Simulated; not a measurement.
## Molecular dynamics, with input and output: ZnCl2 (part 1 of 5)

The run: molecular dynamics of ZnCl2. Method and program: RKS PBE0/def2-SVP.

It belongs to a series of runs on one base structure; here: dynamics from the last frame of an earlier run. Figures and captions count atoms from 1; the log counts them from 0 in places.

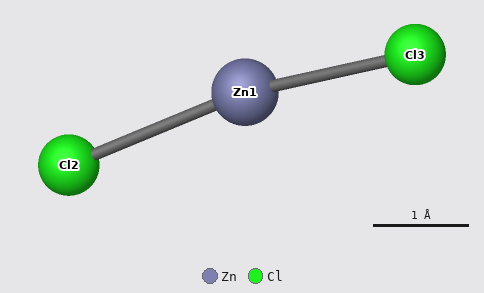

Fig. 1: The input geometry (ball-and-stick view, seen at a tilt; atoms are numbered from 1 in the order of the input). Sticks mark near contacts.

**Input file**
```yaml
crystal:
  periodic: [false, false, false]
  atoms:
    - { symbol: Zn, position_ang: [-0.021852, 0.103619, -0.019242] }
    - { symbol: Cl, position_ang: [0.02084, -0.09882, 2.172847] }
    - { symbol: Cl, position_ang: [0.019462, -0.092284, -2.137359] }
basis:
  gaussian: { orbitals: def2-SVP }
hamiltonian:
  xc: pbe0
md:
  timestep: 1.0
  n_steps: 250
  ensemble: nve
  temperature: 3000.0
  initial_velocities: maxwell_boltzmann
  seed: 865929
```

Hardware: 1 thread of Arm Neoverse V1, 24 GiB of memory available, shared host.

Run as:
```bash
dft run input.yaml --threads 1 --pin off --max-ram 2048MiB --backend cpu --events-out ev --progress --plain --runs-dir out
```

**Output**
```
Engine: dft, aarch64-unknown-linux-gnu
Functional definition: PBE0
  parameter a = 0.25
  parameter kappa = 0.804
  parameter beta = 0.06672455060314922
  exchange = (1 - a)*pbe_x(kappa = kappa, mu = beta*pi^2/3) + a*exact_x
  correlation = pbe_c(beta = beta)
649 factors; integrals over basis functions are off by at most 3.1e-4 eV
mean field evaluation 1: about -73436.0116 eV, gradient 3.2e1 eV
mean field evaluation 2: about -73434.3151 eV, gradient 4.6e1 eV
mean field evaluation 4: about -73438.0609 eV, gradient 7.6e-1 eV
mean field evaluation 8: about -73438.1260 eV, gradient 2.5e-2 eV
mean field evaluation 16: about -73438.1260 eV, gradient 2.8e-5 eV
mean field -73438.12601379 eV, -2698.8013528572 hartree, gradient 2.8e-5 eV, S^2 0.000000; 0 other end points of the search recorded, 0 dependent functions left out
the calculation of the forces begins
reference -73438.12604332 eV, -2698.8013539424 hartree; 32, 32 occupied and 35, 35 virtual orbitals, 649 factors
md step     0: t =     0.00 fs  T =  3000.0 K  F+E_penalty+E_count = -73438.12601379 eV  E_kin = 0.387780 eV  conserved = -73437.73823380 eV  (26 SCF iters)
these checks for a lower state are left out or cut short: starts, cluster_reference, orbital_swaps, neighbouring_geometries, increment
649 factors; integrals over basis functions are off by at most 3.1e-4 eV
mean field -73438.13588189 eV, -2698.8017155032 hartree, gradient 2.5e-5 eV, S^2 0.000000; 0 other end points of the search recorded, 0 dependent functions left out
the calculation of the forces begins
reference -73438.13591149 eV, -2698.8017165910 hartree; 32, 32 occupied and 35, 35 virtual orbitals, 649 factors
md step     1: t =     1.00 fs  T =  3076.3 K  F+E_penalty+E_count = -73438.13588189 eV  E_kin = 0.397641 eV  conserved = -73437.73824054 eV  (24 SCF iters)
[... from here on the SCF iterations and repeated set-up lines of each step are left out, up to the last step ...]
md step     2: t =     2.00 fs  T =  3152.4 K  F+E_penalty+E_count = -73438.14572639 eV  E_kin = 0.407479 eV  conserved = -73437.73824767 eV  (24 SCF iters)
md step     3: t =     3.00 fs  T =  3227.4 K  F+E_penalty+E_count = -73438.15543287 eV  E_kin = 0.417178 eV  conserved = -73437.73825502 eV  (24 SCF iters)
md step     4: t =     4.00 fs  T =  3300.5 K  F+E_penalty+E_count = -73438.16488332 eV  E_kin = 0.426621 eV  conserved = -73437.73826248 eV  (24 SCF iters)
md step     5: t =     5.00 fs  T =  3370.6 K  F+E_penalty+E_count = -73438.17395823 eV  E_kin = 0.435688 eV  conserved = -73437.73826994 eV  (25 SCF iters)
md step     6: t =     6.00 fs  T =  3437.0 K  F+E_penalty+E_count = -73438.18253865 eV  E_kin = 0.444261 eV  conserved = -73437.73827721 eV  (25 SCF iters)
md step     7: t =     7.00 fs  T =  3498.6 K  F+E_penalty+E_count = -73438.19050854 eV  E_kin = 0.452224 eV  conserved = -73437.73828419 eV  (25 SCF iters)
md step     8: t =     8.00 fs  T =  3554.6 K  F+E_penalty+E_count = -73438.19775701 eV  E_kin = 0.459466 eV  conserved = -73437.73829072 eV  (25 SCF iters)
md step     9: t =     9.00 fs  T =  3604.2 K  F+E_penalty+E_count = -73438.20418082 eV  E_kin = 0.465884 eV  conserved = -73437.73829653 eV  (25 SCF iters)
md step    10: t =    10.00 fs  T =  3646.8 K  F+E_penalty+E_count = -73438.20968773 eV  E_kin = 0.471386 eV  conserved = -73437.73830150 eV  (25 SCF iters)
md step    11: t =    11.00 fs  T =  3681.7 K  F+E_penalty+E_count = -73438.21419955 eV  E_kin = 0.475894 eV  conserved = -73437.73830535 eV  (25 SCF iters)
md step    12: t =    12.00 fs  T =  3708.4 K  F+E_penalty+E_count = -73438.21765567 eV  E_kin = 0.479348 eV  conserved = -73437.73830783 eV  (25 SCF iters)
md step    13: t =    13.00 fs  T =  3726.7 K  F+E_penalty+E_count = -73438.22001606 eV  E_kin = 0.481707 eV  conserved = -73437.73830881 eV  (25 SCF iters)
md step    14: t =    14.00 fs  T =  3736.3 K  F+E_penalty+E_count = -73438.22126339 eV  E_kin = 0.482955 eV  conserved = -73437.73830836 eV  (23 SCF iters)
md step    15: t =    15.00 fs  T =  3737.4 K  F+E_penalty+E_count = -73438.22140410 eV  E_kin = 0.483098 eV  conserved = -73437.73830629 eV  (25 SCF iters)
md step    16: t =    16.00 fs  T =  3730.2 K  F+E_penalty+E_count = -73438.22046982 eV  E_kin = 0.482167 eV  conserved = -73437.73830258 eV  (25 SCF iters)
md step    17: t =    17.00 fs  T =  3715.2 K  F+E_penalty+E_count = -73438.21851758 eV  E_kin = 0.480220 eV  conserved = -73437.73829724 eV  (24 SCF iters)
md step    18: t =    18.00 fs  T =  3692.9 K  F+E_penalty+E_count = -73438.21562948 eV  E_kin = 0.477339 eV  conserved = -73437.73829036 eV  (24 SCF iters)
md step    19: t =    19.00 fs  T =  3664.2 K  F+E_penalty+E_count = -73438.21191079 eV  E_kin = 0.473629 eV  conserved = -73437.73828192 eV  (24 SCF iters)
md step    20: t =    20.00 fs  T =  3630.0 K  F+E_penalty+E_count = -73438.20748778 eV  E_kin = 0.469215 eV  conserved = -73437.73827264 eV  (24 SCF iters)
md step    21: t =    21.00 fs  T =  3591.5 K  F+E_penalty+E_count = -73438.20250205 eV  E_kin = 0.464239 eV  conserved = -73437.73826264 eV  (27 SCF iters)
md step    22: t =    22.00 fs  T =  3549.9 K  F+E_penalty+E_count = -73438.19710611 eV  E_kin = 0.458854 eV  conserved = -73437.73825231 eV  (24 SCF iters)
md step    23: t =    23.00 fs  T =  3506.2 K  F+E_penalty+E_count = -73438.19145698 eV  E_kin = 0.453215 eV  conserved = -73437.73824210 eV  (24 SCF iters)
md step    24: t =    24.00 fs  T =  3461.8 K  F+E_penalty+E_count = -73438.18570964 eV  E_kin = 0.447477 eV  conserved = -73437.73823246 eV  (24 SCF iters)
md step    25: t =    25.00 fs  T =  3417.8 K  F+E_penalty+E_count = -73438.18001004 eV  E_kin = 0.441786 eV  conserved = -73437.73822379 eV  (24 SCF iters)
md step    26: t =    26.00 fs  T =  3375.2 K  F+E_penalty+E_count = -73438.17448852 eV  E_kin = 0.436272 eV  conserved = -73437.73821642 eV  (25 SCF iters)
md step    27: t =    27.00 fs  T =  3334.7 K  F+E_penalty+E_count = -73438.16925396 eV  E_kin = 0.431043 eV  conserved = -73437.73821086 eV  (24 SCF iters)
md step    28: t =    28.00 fs  T =  3297.1 K  F+E_penalty+E_count = -73438.16438802 eV  E_kin = 0.426181 eV  conserved = -73437.73820735 eV  (24 SCF iters)
md step    29: t =    29.00 fs  T =  3262.7 K  F+E_penalty+E_count = -73438.15994142 eV  E_kin = 0.421735 eV  conserved = -73437.73820621 eV  (24 SCF iters)
md step    30: t =    30.00 fs  T =  3231.7 K  F+E_penalty+E_count = -73438.15593071 eV  E_kin = 0.417724 eV  conserved = -73437.73820704 eV  (24 SCF iters)
md step    31: t =    31.00 fs  T =  3203.8 K  F+E_penalty+E_count = -73438.15233896 eV  E_kin = 0.414129 eV  conserved = -73437.73820999 eV  (24 SCF iters)
md step    32: t =    32.00 fs  T =  3178.9 K  F+E_penalty+E_count = -73438.14911652 eV  E_kin = 0.410902 eV  conserved = -73437.73821483 eV  (24 SCF iters)
md step    33: t =    33.00 fs  T =  3156.1 K  F+E_penalty+E_count = -73438.14618468 eV  E_kin = 0.407963 eV  conserved = -73437.73822121 eV  (24 SCF iters)
md step    34: t =    34.00 fs  T =  3134.9 K  F+E_penalty+E_count = -73438.14344093 eV  E_kin = 0.405212 eV  conserved = -73437.73822873 eV  (25 SCF iters)
md step    35: t =    35.00 fs  T =  3114.1 K  F+E_penalty+E_count = -73438.14076530 eV  E_kin = 0.402528 eV  conserved = -73437.73823693 eV  (24 SCF iters)
md step    36: t =    36.00 fs  T =  3092.9 K  F+E_penalty+E_count = -73438.13802753 eV  E_kin = 0.399782 eV  conserved = -73437.73824532 eV  (24 SCF iters)
md step    37: t =    37.00 fs  T =  3070.1 K  F+E_penalty+E_count = -73438.13509441 eV  E_kin = 0.396841 eV  conserved = -73437.73825343 eV  (24 SCF iters)
md step    38: t =    38.00 fs  T =  3044.8 K  F+E_penalty+E_count = -73438.13183717 eV  E_kin = 0.393576 eV  conserved = -73437.73826084 eV  (24 SCF iters)
md step    39: t =    39.00 fs  T =  3016.2 K  F+E_penalty+E_count = -73438.12813815 eV  E_kin = 0.389871 eV  conserved = -73437.73826715 eV  (24 SCF iters)
md step    40: t =    40.00 fs  T =  2983.3 K  F+E_penalty+E_count = -73438.12389683 eV  E_kin = 0.385625 eV  conserved = -73437.73827206 eV  (24 SCF iters)
md step    41: t =    41.00 fs  T =  2945.7 K  F+E_penalty+E_count = -73438.11903464 eV  E_kin = 0.380759 eV  conserved = -73437.73827535 eV  (24 SCF iters)
md step    42: t =    42.00 fs  T =  2902.8 K  F+E_penalty+E_count = -73438.11349812 eV  E_kin = 0.375221 eV  conserved = -73437.73827680 eV  (24 SCF iters)
md step    43: t =    43.00 fs  T =  2854.6 K  F+E_penalty+E_count = -73438.10726103 eV  E_kin = 0.368984 eV  conserved = -73437.73827676 eV  (25 SCF iters)
md step    44: t =    44.00 fs  T =  2800.9 K  F+E_penalty+E_count = -73438.10032318 eV  E_kin = 0.362048 eV  conserved = -73437.73827505 eV  (27 SCF iters)
md step    45: t =    45.00 fs  T =  2742.1 K  F+E_penalty+E_count = -73438.09270981 eV  E_kin = 0.354438 eV  conserved = -73437.73827194 eV  (24 SCF iters)
md step    46: t =    46.00 fs  T =  2678.3 K  F+E_penalty+E_count = -73438.08446821 eV  E_kin = 0.346201 eV  conserved = -73437.73826767 eV  (24 SCF iters)
md step    47: t =    47.00 fs  T =  2610.3 K  F+E_penalty+E_count = -73438.07566426 eV  E_kin = 0.337402 eV  conserved = -73437.73826251 eV  (24 SCF iters)
md step    48: t =    48.00 fs  T =  2538.5 K  F+E_penalty+E_count = -73438.06637826 eV  E_kin = 0.328121 eV  conserved = -73437.73825676 eV  (24 SCF iters)
md step    49: t =    49.00 fs  T =  2463.6 K  F+E_penalty+E_count = -73438.05670035 eV  E_kin = 0.318450 eV  conserved = -73437.73825071 eV  (24 SCF iters)
md step    50: t =    50.00 fs  T =  2386.5 K  F+E_penalty+E_count = -73438.04672591 eV  E_kin = 0.308481 eV  conserved = -73437.73824470 eV  (25 SCF iters)
md step    51: t =    51.00 fs  T =  2307.8 K  F+E_penalty+E_count = -73438.03655098 eV  E_kin = 0.298312 eV  conserved = -73437.73823898 eV  (24 SCF iters)
md step    52: t =    52.00 fs  T =  2228.3 K  F+E_penalty+E_count = -73438.02626813 eV  E_kin = 0.288034 eV  conserved = -73437.73823364 eV  (24 SCF iters)
md step    53: t =    53.00 fs  T =  2148.6 K  F+E_penalty+E_count = -73438.01596326 eV  E_kin = 0.277734 eV  conserved = -73437.73822895 eV  (24 SCF iters)
md step    54: t =    54.00 fs  T =  2069.4 K  F+E_penalty+E_count = -73438.00571266 eV  E_kin = 0.267488 eV  conserved = -73437.73822507 eV  (25 SCF iters)
md step    55: t =    55.00 fs  T =  1991.0 K  F+E_penalty+E_count = -73437.99558098 eV  E_kin = 0.257359 eV  conserved = -73437.73822195 eV  (24 SCF iters)
md step    56: t =    56.00 fs  T =  1914.0 K  F+E_penalty+E_count = -73437.98562045 eV  E_kin = 0.247401 eV  conserved = -73437.73821964 eV  (25 SCF iters)
md step    57: t =    57.00 fs  T =  1838.6 K  F+E_penalty+E_count = -73437.97587043 eV  E_kin = 0.237652 eV  conserved = -73437.73821813 eV  (24 SCF iters)
md step    58: t =    58.00 fs  T =  1765.0 K  F+E_penalty+E_count = -73437.96635786 eV  E_kin = 0.228141 eV  conserved = -73437.73821735 eV  (24 SCF iters)
md step    59: t =    59.00 fs  T =  1693.3 K  F+E_penalty+E_count = -73437.95709842 eV  E_kin = 0.218881 eV  conserved = -73437.73821738 eV  (24 SCF iters)
md step    60: t =    60.00 fs  T =  1623.7 K  F+E_penalty+E_count = -73437.94809722 eV  E_kin = 0.209879 eV  conserved = -73437.73821773 eV  (24 SCF iters)
md step    61: t =    61.00 fs  T =  1556.0 K  F+E_penalty+E_count = -73437.93935173 eV  E_kin = 0.201133 eV  conserved = -73437.73821844 eV  (24 SCF iters)
md step    62: t =    62.00 fs  T =  1490.3 K  F+E_penalty+E_count = -73437.93085294 eV  E_kin = 0.192634 eV  conserved = -73437.73821940 eV  (25 SCF iters)
md step    63: t =    63.00 fs  T =  1426.3 K  F+E_penalty+E_count = -73437.92258756 eV  E_kin = 0.184367 eV  conserved = -73437.73822044 eV  (24 SCF iters)
md step    64: t =    64.00 fs  T =  1364.1 K  F+E_penalty+E_count = -73437.91454011 eV  E_kin = 0.176319 eV  conserved = -73437.73822151 eV  (24 SCF iters)
md step    65: t =    65.00 fs  T =  1303.4 K  F+E_penalty+E_count = -73437.90669446 eV  E_kin = 0.168472 eV  conserved = -73437.73822249 eV  (25 SCF iters)
md step    66: t =    66.00 fs  T =  1244.1 K  F+E_penalty+E_count = -73437.89903555 eV  E_kin = 0.160812 eV  conserved = -73437.73822329 eV  (25 SCF iters)
md step    67: t =    67.00 fs  T =  1186.2 K  F+E_penalty+E_count = -73437.89155045 eV  E_kin = 0.153327 eV  conserved = -73437.73822387 eV  (28 SCF iters)
md step    68: t =    68.00 fs  T =  1129.5 K  F+E_penalty+E_count = -73437.88422926 eV  E_kin = 0.146005 eV  conserved = -73437.73822421 eV  (24 SCF iters)
md step    69: t =    69.00 fs  T =  1074.1 K  F+E_penalty+E_count = -73437.87706567 eV  E_kin = 0.138841 eV  conserved = -73437.73822433 eV  (24 SCF iters)
md step    70: t =    70.00 fs  T =  1019.9 K  F+E_penalty+E_count = -73437.87005705 eV  E_kin = 0.131833 eV  conserved = -73437.73822425 eV  (25 SCF iters)
md step    71: t =    71.00 fs  T =   966.9 K  F+E_penalty+E_count = -73437.86320436 eV  E_kin = 0.124981 eV  conserved = -73437.73822385 eV  (25 SCF iters)
md step    72: t =    72.00 fs  T =   915.1 K  F+E_penalty+E_count = -73437.85651232 eV  E_kin = 0.118289 eV  conserved = -73437.73822325 eV  (25 SCF iters)
md step    73: t =    73.00 fs  T =   864.7 K  F+E_penalty+E_count = -73437.84998874 eV  E_kin = 0.111766 eV  conserved = -73437.73822252 eV  (25 SCF iters)
md step    74: t =    74.00 fs  T =   815.6 K  F+E_penalty+E_count = -73437.84364411 eV  E_kin = 0.105422 eV  conserved = -73437.73822168 eV  (24 SCF iters)
md step    75: t =    75.00 fs  T =   768.0 K  F+E_penalty+E_count = -73437.83749099 eV  E_kin = 0.099270 eV  conserved = -73437.73822069 eV  (23 SCF iters)
md step    76: t =    76.00 fs  T =   722.0 K  F+E_penalty+E_count = -73437.83154372 eV  E_kin = 0.093324 eV  conserved = -73437.73821966 eV  (23 SCF iters)
md step    77: t =    77.00 fs  T =   677.7 K  F+E_penalty+E_count = -73437.82581759 eV  E_kin = 0.087599 eV  conserved = -73437.73821860 eV  (23 SCF iters)
md step    78: t =    78.00 fs  T =   635.2 K  F+E_penalty+E_count = -73437.82032842 eV  E_kin = 0.082111 eV  conserved = -73437.73821756 eV  (24 SCF iters)
md step    79: t =    79.00 fs  T =   594.7 K  F+E_penalty+E_count = -73437.81509205 eV  E_kin = 0.076875 eV  conserved = -73437.73821655 eV  (23 SCF iters)
md step    80: t =    80.00 fs  T =   556.3 K  F+E_penalty+E_count = -73437.81012405 eV  E_kin = 0.071908 eV  conserved = -73437.73821562 eV  (24 SCF iters)
md step    81: t =    81.00 fs  T =   520.1 K  F+E_penalty+E_count = -73437.80543935 eV  E_kin = 0.067225 eV  conserved = -73437.73821475 eV  (24 SCF iters)
md step    82: t =    82.00 fs  T =   486.1 K  F+E_penalty+E_count = -73437.80105207 eV  E_kin = 0.062838 eV  conserved = -73437.73821386 eV  (23 SCF iters)
md step    83: t =    83.00 fs  T =   454.6 K  F+E_penalty+E_count = -73437.79697578 eV  E_kin = 0.058763 eV  conserved = -73437.73821313 eV  (24 SCF iters)
md step    84: t =    84.00 fs  T =   425.6 K  F+E_penalty+E_count = -73437.79322296 eV  E_kin = 0.055010 eV  conserved = -73437.73821247 eV  (24 SCF iters)
md step    85: t =    85.00 fs  T =   399.1 K  F+E_penalty+E_count = -73437.78980545 eV  E_kin = 0.051594 eV  conserved = -73437.73821186 eV  (24 SCF iters)
md step    86: t =    86.00 fs  T =   375.4 K  F+E_penalty+E_count = -73437.78673446 eV  E_kin = 0.048523 eV  conserved = -73437.73821130 eV  (24 SCF iters)
md step    87: t =    87.00 fs  T =   354.4 K  F+E_penalty+E_count = -73437.78402059 eV  E_kin = 0.045810 eV  conserved = -73437.73821073 eV  (24 SCF iters)
md step    88: t =    88.00 fs  T =   336.3 K  F+E_penalty+E_count = -73437.78167397 eV  E_kin = 0.043464 eV  conserved = -73437.73821015 eV  (23 SCF iters)
md step    89: t =    89.00 fs  T =   321.0 K  F+E_penalty+E_count = -73437.77970436 eV  E_kin = 0.041495 eV  conserved = -73437.73820971 eV  (24 SCF iters)
md step    90: t =    90.00 fs  T =   308.8 K  F+E_penalty+E_count = -73437.77812062 eV  E_kin = 0.039911 eV  conserved = -73437.73820932 eV  (23 SCF iters)
md step    91: t =    91.00 fs  T =   299.6 K  F+E_penalty+E_count = -73437.77693081 eV  E_kin = 0.038722 eV  conserved = -73437.73820902 eV  (28 SCF iters)
md step    92: t =    92.00 fs  T =   293.5 K  F+E_penalty+E_count = -73437.77614170 eV  E_kin = 0.037933 eV  conserved = -73437.73820882 eV  (24 SCF iters)
md step    93: t =    93.00 fs  T =   290.5 K  F+E_penalty+E_count = -73437.77575825 eV  E_kin = 0.037549 eV  conserved = -73437.73820877 eV  (24 SCF iters)
md step    94: t =    94.00 fs  T =   290.7 K  F+E_penalty+E_count = -73437.77578295 eV  E_kin = 0.037574 eV  conserved = -73437.73820893 eV  (23 SCF iters)
md step    95: t =    95.00 fs  T =   294.0 K  F+E_penalty+E_count = -73437.77621498 eV  E_kin = 0.038006 eV  conserved = -73437.73820934 eV  (24 SCF iters)
md step    96: t =    96.00 fs  T =   300.5 K  F+E_penalty+E_count = -73437.77704940 eV  E_kin = 0.038839 eV  conserved = -73437.73821012 eV  (24 SCF iters)
md step    97: t =    97.00 fs  T =   310.0 K  F+E_penalty+E_count = -73437.77827596 eV  E_kin = 0.040065 eV  conserved = -73437.73821125 eV  (23 SCF iters)
md step    98: t =    98.00 fs  T =   322.3 K  F+E_penalty+E_count = -73437.77987839 eV  E_kin = 0.041666 eV  conserved = -73437.73821284 eV  (24 SCF iters)
md step    99: t =    99.00 fs  T =   337.4 K  F+E_penalty+E_count = -73437.78183301 eV  E_kin = 0.043618 eV  conserved = -73437.73821461 eV  (23 SCF iters)
md step   100: t =   100.00 fs  T =   355.0 K  F+E_penalty+E_count = -73437.78410940 eV  E_kin = 0.045892 eV  conserved = -73437.73821733 eV  (23 SCF iters)
md step   101: t =   101.00 fs  T =   374.8 K  F+E_penalty+E_count = -73437.78666759 eV  E_kin = 0.048447 eV  conserved = -73437.73822051 eV  (23 SCF iters)
md step   102: t =   102.00 fs  T =   396.4 K  F+E_penalty+E_count = -73437.78945978 eV  E_kin = 0.051236 eV  conserved = -73437.73822423 eV  (23 SCF iters)
md step   103: t =   103.00 fs  T =   419.3 K  F+E_penalty+E_count = -73437.79242987 eV  E_kin = 0.054202 eV  conserved = -73437.73822836 eV  (23 SCF iters)
md step   104: t =   104.00 fs  T =   443.2 K  F+E_penalty+E_count = -73437.79551470 eV  E_kin = 0.057282 eV  conserved = -73437.73823298 eV  (24 SCF iters)
md step   105: t =   105.00 fs  T =   467.3 K  F+E_penalty+E_count = -73437.79864504 eV  E_kin = 0.060407 eV  conserved = -73437.73823787 eV  (24 SCF iters)
md step   106: t =   106.00 fs  T =   491.3 K  F+E_penalty+E_count = -73437.80174789 eV  E_kin = 0.063505 eV  conserved = -73437.73824283 eV  (24 SCF iters)
md step   107: t =   107.00 fs  T =   514.5 K  F+E_penalty+E_count = -73437.80474914 eV  E_kin = 0.066501 eV  conserved = -73437.73824766 eV  (24 SCF iters)
md step   108: t =   108.00 fs  T =   536.3 K  F+E_penalty+E_count = -73437.80757692 eV  E_kin = 0.069325 eV  conserved = -73437.73825225 eV  (24 SCF iters)
md step   109: t =   109.00 fs  T =   556.3 K  F+E_penalty+E_count = -73437.81016489 eV  E_kin = 0.071909 eV  conserved = -73437.73825626 eV  (24 SCF iters)
md step   110: t =   110.00 fs  T =   574.0 K  F+E_penalty+E_count = -73437.81245649 eV  E_kin = 0.074197 eV  conserved = -73437.73825943 eV  (23 SCF iters)
md step   111: t =   111.00 fs  T =   589.1 K  F+E_penalty+E_count = -73437.81440900 eV  E_kin = 0.076148 eV  conserved = -73437.73826150 eV  (24 SCF iters)
md step   112: t =   112.00 fs  T =   601.4 K  F+E_penalty+E_count = -73437.81599758 eV  E_kin = 0.077735 eV  conserved = -73437.73826222 eV  (23 SCF iters)
md step   113: t =   113.00 fs  T =   610.8 K  F+E_penalty+E_count = -73437.81721868 eV  E_kin = 0.078958 eV  conserved = -73437.73826117 eV  (24 SCF iters)
md step   114: t =   114.00 fs  T =   617.6 K  F+E_penalty+E_count = -73437.81809399 eV  E_kin = 0.079835 eV  conserved = -73437.73825863 eV  (23 SCF iters)
md step   115: t =   115.00 fs  T =   622.1 K  F+E_penalty+E_count = -73437.81867129 eV  E_kin = 0.080417 eV  conserved = -73437.73825431 eV  (27 SCF iters)
md step   116: t =   116.00 fs  T =   624.9 K  F+E_penalty+E_count = -73437.81902611 eV  E_kin = 0.080778 eV  conserved = -73437.73824826 eV  (23 SCF iters)
md step   117: t =   117.00 fs  T =   626.8 K  F+E_penalty+E_count = -73437.81926083 eV  E_kin = 0.081020 eV  conserved = -73437.73824049 eV  (23 SCF iters)
md step   118: t =   118.00 fs  T =   628.7 K  F+E_penalty+E_count = -73437.81950307 eV  E_kin = 0.081271 eV  conserved = -73437.73823178 eV  (23 SCF iters)
md step   119: t =   119.00 fs  T =   631.9 K  F+E_penalty+E_count = -73437.81989993 eV  E_kin = 0.081678 eV  conserved = -73437.73822175 eV  (23 SCF iters)
md step   120: t =   120.00 fs  T =   637.5 K  F+E_penalty+E_count = -73437.82061460 eV  E_kin = 0.082403 eV  conserved = -73437.73821115 eV  (23 SCF iters)
md step   121: t =   121.00 fs  T =   646.9 K  F+E_penalty+E_count = -73437.82181799 eV  E_kin = 0.083617 eV  conserved = -73437.73820051 eV  (24 SCF iters)
md step   122: t =   122.00 fs  T =   661.4 K  F+E_penalty+E_count = -73437.82368095 eV  E_kin = 0.085491 eV  conserved = -73437.73819039 eV  (23 SCF iters)
```

Timing: the PBE0/def2-SVP dynamics run behind this (3 atoms in its input) took 8.6 min (wall time) on one thread of Arm Neoverse V1. The machine was shared with other jobs. The program was a development build.
